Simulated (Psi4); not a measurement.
## Property calculation of MnF2

System: MnF2, multiplicity 6.
Method: MN15-L/pcseg-0, UKS (Psi4 1.11).

The geometry comes from this level: GFN2-xTB.

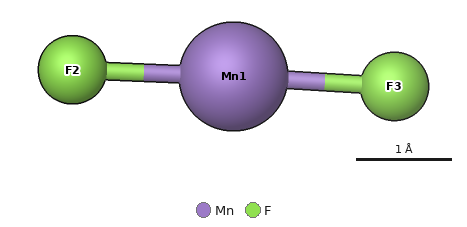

Fig. 1: The input geometry (ball-and-stick view, seen at a tilt; atoms are numbered from 1 in the order of the input). Sticks mark near contacts.

Input file (f2mn.py)
```python
import psi4

psi4.set_memory('1600 MB')
psi4.set_num_threads(1)
psi4.set_output_file('psi4.out', False)

with open('f2mn.xyz') as f:
    atoms = ''.join(f.readlines()[2:])
molecule = psi4.geometry('0 6\n' + atoms + '')

psi4.set_options({
    'basis': 'pcseg-0',
    'reference': 'uks',
    'diis_max_vecs': 15,
    'dft_pruning_scheme': 'treutler',
})

result, w = psi4.energy("mn15-l", molecule=molecule, return_wfn=True)
psi4.oeprop(w, "LOWDIN_CHARGES", "QUADRUPOLE", "MULTIPOLE(3)", "MBIS_CHARGES", title="MN15-L")
print(f'total energy {result:.8f} hartree = {result * 27.211386:.5f} eV')
```

File f2mn.xyz
```
3
F2Mn
Mn    -0.010940    -0.006290    -0.000170
F     -0.010150    -0.016210     1.705750
F      0.021090     0.022500    -1.705580
```

Run as:
```bash
python f2mn.py
```

Output
```
Psi4 1.11 release

   => Loading Basis Set <=

    Name: PCSEG-0
    Role: ORBITAL
    Keyword: BASIS

         ---------------------------------------------------------
                                   SCF
                              UKS Reference
                        1 Threads,   1525 MiB Core
         ---------------------------------------------------------

  ==> Geometry <==

    Molecular point group: cs
    Full point group: Cs

    Geometry (in Angstrom), charge = 0, multiplicity = 6:

       Center              X                  Y                   Z               Mass
    ------------   -----------------  -----------------  -----------------  -----------------
         MN           0.007739204705    -0.000104259277     0.000000000000    54.938043910000
         F            0.011999512073     1.705839446325     0.000000000000    18.998403162730
         F           -0.034379117572    -1.705537957791     0.000000000000    18.998403162730

  Running in cs symmetry.

  Rotational constants: A =   2094.21046  B =      0.15246  C =      0.15245 [cm^-1]
  Rotational constants: A = 62782850.15389  B =   4570.77975  C =   4570.44701 [MHz]
  Nuclear repulsion =  152.151313690267244

  Charge       = 0
  Multiplicity = 6
  Electrons    = 43
  Nalpha       = 24
  Nbeta        = 19

  ==> Algorithm <==

  SCF Algorithm Type is DF.
  DIIS enabled.
  MOM disabled.
  Fractional occupation disabled.
  Guess Type is SAD.
  Energy threshold   = 1.00e-06
  Density threshold  = 1.00e-06
  Integral threshold = 1.00e-12

  ==> Primary Basis <==

  Basis Set: PCSEG-0
    Blend: PCSEG-0
    Number of shells: 20
    Number of basis functions: 42
    Number of Cartesian functions: 44
    Spherical Harmonics?: true
    Max angular momentum: 2

  ==> DFT Potential <==

   => LibXC <=

    Version 7.1.2

   => Composite Functional: MN15-L <=

    MN15-L Meta-GGA XC Functional

    Deriv               =              1
    GGA                 =           TRUE
    Meta                =           TRUE

    Exchange Hybrid     =          FALSE
    MP2 Hybrid          =          FALSE

   => Exchange Functionals <=

    1.0000   XC_MGGA_X_MN15_L

   => Correlation Functionals <=

    1.0000   XC_MGGA_C_MN15_L

   => LibXC Density Thresholds  <==

    XC_MGGA_C_MN15_L:  1.00E-15
    XC_MGGA_X_MN15_L:  1.00E-15

   => Molecular Quadrature <=

    Radial Scheme          =       TREUTLER
    Pruning Scheme         =       TREUTLER
    Pruning Type           =         REGION
    Nuclear Scheme         =       TREUTLER

    Blocking Scheme        =         OCTREE
    BS radius alpha        =              1
    Pruning alpha          =              1
    Radial Points          =             75
    Spherical Points       =            302
    Total Points           =          36372
    Total Blocks           =            376
    Max Points             =            256
    Max Functions          =             41
    Weights Tolerance      =       1.00E-15

   => Loading Basis Set <=

    Name: (PCSEG-0 AUX)
    Role: JKFIT
    Keyword: DF_BASIS_SCF

  ==> Integral Setup <==

  DFHelper Memory: AOs need 0.007 GiB; user supplied 1.046 GiB.
  SCF_SUBTYPE=INCORE selected. In-core MEM_DF algorithm will be used.
  Using in-core AOs.

  ==> MemDFJK: Density-Fitted J/K Matrices <==

    J tasked:                   Yes
    K tasked:                    No
    wK tasked:                   No
    Memory [MiB]:              1071
    Algorithm:                 Core
    Schwarz Cutoff:           1E-12
    Mask sparsity (%):       3.8549
    Fitting Condition:        1E-10

   => Auxiliary Basis Set <=

  Basis Set: (PCSEG-0 AUX)
    Blend: DEF2-UNIVERSAL-JKFIT
    Number of shells: 108
    Number of basis functions: 418
    Number of Cartesian functions: 563
    Spherical Harmonics?: true
    Max angular momentum: 6

  Cached 100.0% of DFT collocation blocks in 0.071 [GiB].

  Minimum eigenvalue in the overlap matrix is 4.2453610387E-02.
  Reciprocal condition number of the overlap matrix is 1.4768144354E-02.
    Using symmetric orthogonalization.

  ==> Pre-Iterations <==

  SCF Guess: Superposition of Atomic Densities via on-the-fly atomic UHF (no occupation information).

   -------------------------
    Irrep   Nso     Nmo
   -------------------------
     A'        31      31
     A"        11      11
   -------------------------
    Total      42      42
   -------------------------

  ==> Iterations <==

                           Total Energy        Delta E     RMS |[F,P]|

   @DF-UKS iter SAD: -1346.22572198355761   -1.34623e+03   0.00000e+00
    Occupation by irrep:
             Ap   App
    DOCC [    15,    4 ]
    SOCC [     4,    1 ]
    NA   [    19,    5 ]
    NB   [    15,    4 ]

   @DF-UKS iter   1: -1342.06593625821165    4.15979e+00   1.15891e-01 ADIIS
    Occupation by irrep:
             Ap   App
    DOCC [    15,    4 ]
    SOCC [     3,    2 ]
    NA   [    18,    6 ]
    NB   [    15,    4 ]

   @DF-UKS iter   2: -1323.18528605024198    1.88807e+01   2.09865e-01 ADIIS
   @DF-UKS iter   3: -1344.69081239831416   -2.15055e+01   7.53539e-02 ADIIS/DIIS
   @DF-UKS iter   4: -1347.43738881266904   -2.74658e+00   5.68382e-03 ADIIS/DIIS
   @DF-UKS iter   5: -1347.45356989747916   -1.61811e-02   2.42399e-03 ADIIS/DIIS
   @DF-UKS iter   6: -1347.45546335364975   -1.89346e-03   1.21009e-03 ADIIS/DIIS
   @DF-UKS iter   7: -1347.45603288530310   -5.69532e-04   1.51339e-04 ADIIS/DIIS
   @DF-UKS iter   8: -1347.45604968884368   -1.68035e-05   3.95005e-05 DIIS
   @DF-UKS iter   9: -1347.45605042594343   -7.37100e-07   8.62250e-06 DIIS
   @DF-UKS iter  10: -1347.45605045239154   -2.64481e-08   3.67485e-06 DIIS
   @DF-UKS iter  11: -1347.45605045705815   -4.66662e-09   1.40485e-06 DIIS
   @DF-UKS iter  12: -1347.45605045790376   -8.45603e-10   1.02914e-07 DIIS
  Energy and wave function converged.

  ==> Post-Iterations <==

   Electrons on quadrature grid:
      Nalpha   =   23.9962885794 ; deviation = -3.711e-03
      Nbeta    =   18.9963061337 ; deviation = -3.694e-03
      Ntotal   =   42.9925947131 ; deviation = -7.405e-03

   @Spin Contamination Metric:   1.521012650E-02
   @S^2 Expected:                8.750000000E+00
   @S^2 Observed:                8.765210127E+00
   @S   Expected:                2.500000000E+00
   @S   Observed:                2.500000000E+00

    Orbital Energies [Eh]
    ---------------------

    Alpha Occupied:

       1Ap  -235.177378     2Ap   -27.106423     3Ap   -24.464934
       4Ap   -24.464774     5Ap   -23.573778     1App  -23.573447
       6Ap   -23.573446     7Ap    -3.235668     2App   -1.991020
       8Ap    -1.991017     9Ap    -1.988918    10Ap    -1.117835
      11Ap    -1.096401    12Ap    -0.412654    13Ap    -0.375172
       3App   -0.375165     4App   -0.319233    14Ap    -0.319230
      15Ap    -0.316534    16Ap    -0.304786     5App   -0.304040
      17Ap    -0.232098     6App   -0.214706    18Ap    -0.214669

    Alpha Virtual:

      19Ap    -0.014760     7App    0.115701    20Ap     0.115719
      21Ap     0.184030    22Ap     0.407692    23Ap     0.998129
       8App    1.000199     9App    1.063920    24Ap     1.064119
      25Ap     1.404390    26Ap     1.586266    27Ap     1.764252
      10App    2.009548    28Ap     2.009669    29Ap     2.092201
      11App    2.092231    30Ap     2.373606    31Ap     2.548533

    Beta Occupied:

       1Ap  -235.178285     2Ap   -26.992387     3Ap   -24.461470
       4Ap   -24.461313     1App  -23.489785     5Ap   -23.489783
       6Ap   -23.488394     7Ap    -2.998771     8Ap    -1.767250
       2App   -1.746793     9Ap    -1.746792    10Ap    -1.110912
      11Ap    -1.086432    12Ap    -0.372765     3App   -0.324534
      13Ap    -0.324529    14Ap    -0.310248     4App   -0.307902
      15Ap    -0.307893

    Beta Virtual:

      16Ap    -0.088515     5App   -0.049105    17Ap    -0.046883
       6App   -0.014798    18Ap    -0.014785    19Ap     0.067894
      20Ap     0.199101     7App    0.199141    21Ap     0.267417
      22Ap     0.439779     8App    1.147354    23Ap     1.149243
       9App    1.185301    24Ap     1.185443    25Ap     1.439889
      26Ap     1.595183    27Ap     1.822228    10App    2.025011
      28Ap     2.025154    29Ap     2.114706    11App    2.114759
      30Ap     2.372910    31Ap     2.558124

    Final Occupation by Irrep:
             Ap   App
    DOCC [    15,    4 ]
    SOCC [     3,    2 ]
    NA   [    18,    6 ]
    NB   [    15,    4 ]

  @DF-UKS Final Energy: -1347.45605045790376

   => Energetics <=

    Nuclear Repulsion Energy =            152.1513136902672443
    One-Electron Energy =               -2163.4715756635096113
    Two-Electron Energy =                 736.5756442787826472
    DFT Exchange-Correlation Energy =     -72.7114327634439945
    Empirical Dispersion Energy =           0.0000000000000000
    VV10 Nonlocal Energy =                  0.0000000000000000
    Total Energy =                      -1347.4560504579037570

  UHF NO Occupations:
  HONO-2 :    6App 1.0000000
  HONO-1 :   17 Ap 1.0000000
  HONO-0 :   18 Ap 1.0000000
  LUNO+0 :   19 Ap 0.0063716
  LUNO+1 :    7App 0.0003845
  LUNO+2 :   20 Ap 0.0003844
  LUNO+3 :   21 Ap 0.0002102

Computation Completed

Properties will be evaluated at   0.000000,   0.000000,   0.000000 [a0]

Properties computed using the SCF density matrix

 Multipole Moments:

 ------------------------------------------------------------------------------------
     Multipole            Electronic (a.u.)      Nuclear  (a.u.)        Total (a.u.)
 ------------------------------------------------------------------------------------

 L = 1.  Multiply by 2.5417464519 to convert [e a0] to [Debye]
 Dipole X            :          0.0489496           -0.0149975            0.0339521
 Dipole Y            :         -0.0006539            0.0002020           -0.0004519
 Dipole Z            :          0.0000000            0.0000000            0.0000000
 Magnitude           :                                                    0.0339551

 ------------------------------------------------------------------------------------

	total time  =          2 seconds =       0.03 minutes

Properties will be evaluated at   0.000000,   0.000000,   0.000000 [a0]

Properties computed using the MN15-L density matrix

 Multipole Moments:

 ------------------------------------------------------------------------------------
     Multipole            Electronic (a.u.)      Nuclear  (a.u.)        Total (a.u.)
 ------------------------------------------------------------------------------------

 L = 1.  Multiply by 2.5417464519 to convert [e a0] to [Debye]
 Dipole X            :          0.0489496           -0.0149975            0.0339521
 Dipole Y            :         -0.0006539            0.0002020           -0.0004519
 Dipole Z            :          0.0000000            0.0000000            0.0000000
 Magnitude           :                                                    0.0339551

 L = 2.  Multiply by 1.3450342976 to convert [e a0^2] to [Debye ang]
 Quadrupole XX       :        -15.6696543            0.0479615          -15.6216928
 Quadrupole XY       :         -2.6929769            2.5423018           -0.1506752
 Quadrupole XZ       :          0.0000000            0.0000000            0.0000000
 Quadrupole YY       :       -213.7146761          187.0121361          -26.7025400
 Quadrupole YZ       :          0.0000000            0.0000000            0.0000000
 Quadrupole ZZ       :        -15.6192466            0.0000000          -15.6192466
 Traceless XX        :         65.9982047          -62.3054044            3.6928003
 Traceless YY        :       -132.0468171          124.6587702           -7.3880468
 Traceless ZZ        :         66.0486124          -62.3533659            3.6952465

 L = 3.  Multiply by 0.7117614979 to convert [e a0^3] to [Debye ang^2]
 Octupole XXX        :          0.1026242           -0.0022847            0.1003395
 Octupole XXY        :          0.1131469           -0.1075139            0.0056330
 Octupole XXZ        :          0.0000000            0.0000000            0.0000000
 Octupole XYY        :          4.2098218           -3.9530470            0.2567748
 Octupole XYZ        :          0.0000000            0.0000000            0.0000000
 Octupole XZZ        :          0.0336463            0.0000000            0.0336463
 Octupole YYY        :         -0.1701544            0.1598198           -0.0103346
 Octupole YYZ        :          0.0000000            0.0000000            0.0000000
 Octupole YZZ        :         -0.0004455            0.0000000           -0.0004455
 Octupole ZZZ        :          0.0000000            0.0000000            0.0000000

 ------------------------------------------------------------------------------------

 Multipole Moments:

 ------------------------------------------------------------------------------------
     Multipole            Electronic (a.u.)      Nuclear  (a.u.)        Total (a.u.)
 ------------------------------------------------------------------------------------

 L = 1.  Multiply by 2.5417464519 to convert [e a0] to [Debye]
 Dipole X            :          0.0489496           -0.0149975            0.0339521
 Dipole Y            :         -0.0006539            0.0002020           -0.0004519
 Dipole Z            :          0.0000000            0.0000000            0.0000000
 Magnitude           :                                                    0.0339551

 L = 2.  Multiply by 1.3450342976 to convert [e a0^2] to [Debye ang]
 Quadrupole XX       :        -15.6696543            0.0479615          -15.6216928
 Quadrupole XY       :         -2.6929769            2.5423018           -0.1506752
 Quadrupole XZ       :          0.0000000            0.0000000            0.0000000
 Quadrupole YY       :       -213.7146761          187.0121361          -26.7025400
 Quadrupole YZ       :          0.0000000            0.0000000            0.0000000
 Quadrupole ZZ       :        -15.6192466            0.0000000          -15.6192466
 Traceless XX        :         65.9982047          -62.3054044            3.6928003
 Traceless YY        :       -132.0468171          124.6587702           -7.3880468
 Traceless ZZ        :         66.0486124          -62.3533659            3.6952465

 ------------------------------------------------------------------------------------
  Lowdin Charges: (a.u.)
   Center  Symbol    Alpha    Beta     Spin     Total
       1    MN    14.57124  9.73388  4.83736  0.69488
       2     F     4.71438  4.63306  0.08132 -0.34744
       3     F     4.71438  4.63306  0.08132 -0.34744

  Total alpha = 24.00000, Total beta = 19.00000, Total charge = -0.00000
  ==> Computing MBIS Charges <==

  Electron Count from Grid (Expected Number): 43.00002 (43.00000)
  Difference:  0.00002

  MBIS Charges: (a.u.)
   Center  Symbol  Z      Pop.       Charge
      1      MN   25   23.801131    1.198869
      2       F    9    9.599444   -0.599444
      3       F    9    9.599446   -0.599446

  MBIS Dipoles: [e a0]
   Center  Symbol  Z        X           Y           Z
      1      MN   25   -0.006768    0.000093    0.000000
      2       F    9   -0.000101    0.072340   -0.000000
      3       F    9   -0.002068   -0.072312    0.000000

  MBIS Quadrupoles: [e a0^2]
   Center  Symbol  Z      XX        XY        XZ        YY        YZ        ZZ
      1      MN   25   -7.6347    0.0029   -0.0000   -7.4238   -0.0000   -7.6346
      2       F    9   -3.9923    0.0004   -0.0000   -3.8777    0.0000   -3.9923
      3       F    9   -3.9922    0.0027    0.0000   -3.8777   -0.0000   -3.9923

  MBIS Octupoles: [e a0^3]
   Center  Symbol  Z      XXX       XXY       XXZ       XYY       XYZ       XZZ       YYY       YYZ       YZZ       ZZZ
      1      MN   25   -0.0482    0.0005   -0.0000   -0.0062   -0.0000   -0.0159    0.0003   -0.0000    0.0002   -0.0000
      2       F    9    0.0004    0.2933   -0.0000   -0.0014    0.0000    0.0001    0.4166    0.0000    0.2933   -0.0000
      3       F    9   -0.0235   -0.2929    0.0000    0.0032   -0.0000   -0.0078   -0.4167    0.0000   -0.2932    0.0000

  MBIS Radial Moments:
   Center  Symbol  Z      [a0^2]      [a0^3]      [a0^4]
      1      MN   25   22.693135   44.298671   116.707671
      2       F    9   11.862248   20.070739   40.081328
      3       F    9   11.862255   20.070751   40.081351

  MBIS Valence Widths: [a0]
   Center  Symbol  Z     Width
      1      MN   25    0.621696
      2       F    9    0.355097
      3       F    9    0.355097

  MBIS Valence Charges: (a.u.)
   Center  Symbol  Z     Charge
      1      MN   25   -1.759333
      2       F    9   -7.985588
      3       F    9   -7.985590
```

Standard output
```
total energy -1347.45605046 hartree = -36666.14671 eV
```

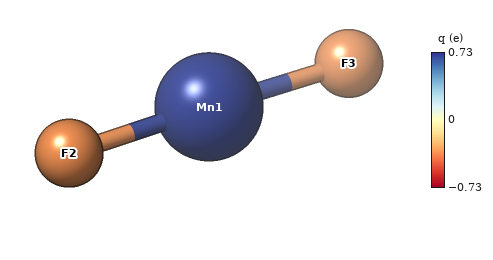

Fig. 2: Löwdin charges, as the colour of each atom (ball-and-stick view, seen at a tilt; atoms are numbered from 1 in the order of the input). By element: Mn +0.69 and F −0.35 e.

Summary

- outcome: converged
- total energy: −1347.456050 hartree
- basis functions: 42
- ⟨S²⟩: 8.765
- dipole moment: 0.09 D
- hardware: 1 thread of Intel Xeon (Granite Rapids), 192 GiB of memory available, shared host
- wall time: 11 s
- peak memory: 0.28 GiB

Settings chosen away from the usual ones: diis_max_vecs set to 15; dft_pruning_scheme set to treutler.
